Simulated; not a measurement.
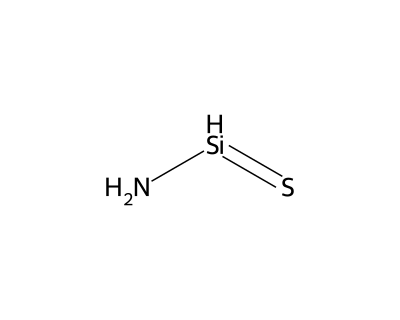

(Drawn from a calculation with the program.)

### Transcribe the drawing into SMILES.

N[SiH]=S

### Give the formula, hydrogens included.

H3NSSi.

### An optimisation with PBE0-D4/def2-TZVP gave a structure of which point group?

Cs.

Time and hardware: the PBE0-D4/def2-TZVP relaxation behind this (6 atoms in its input) needed 15 s on 2 threads of Arm Neoverse V2. The host was shared, and the program was a development build.
